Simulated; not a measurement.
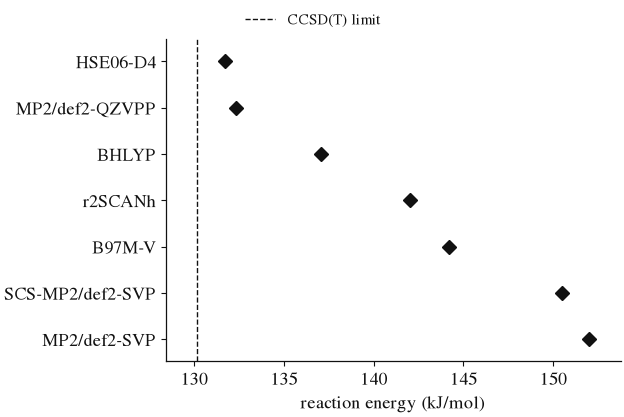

Electronic reaction energy of CH₄BFO (CB(O)F) + H₂ ([H][H]) → CH₅BO (CBO) + HF (F) (SMILES in brackets) at several levels (functionals in def2-TZVPP unless a basis is named), isolated molecules at PBE0-D4 triple-zeta geometries, minima by their frequencies, no zero-point or thermal terms. The line is frozen-core CCSD(T) at the basis limit (MP2 extrapolated from triple and quadruple zeta, plus CCSD(T) less MP2 in a smaller set). No dispersion term is added to BHLYP and r2SCANh. The distance of MP2/def2-QZVPP, SCS-MP2/def2-SVP and MP2/def2-SVP to the limit includes basis error.

> What range do the values span, the line included?

From 130.2 kJ/mol (CCSD(T) limit) to 152.0 kJ/mol (MP2/def2-SVP).

> Give the values.

```csv
level,kJ/mol,less CCSD(T) limit
HSE06-D4,131.7,1.5
MP2/def2-QZVPP,132.3,2.2
BHLYP,137.1,6.9
r2SCANh,142.0,11.9
B97M-V,144.2,14.0
SCS-MP2/def2-SVP,150.5,20.4
MP2/def2-SVP,152.0,21.9
CCSD(T) limit,130.2,0.0
```
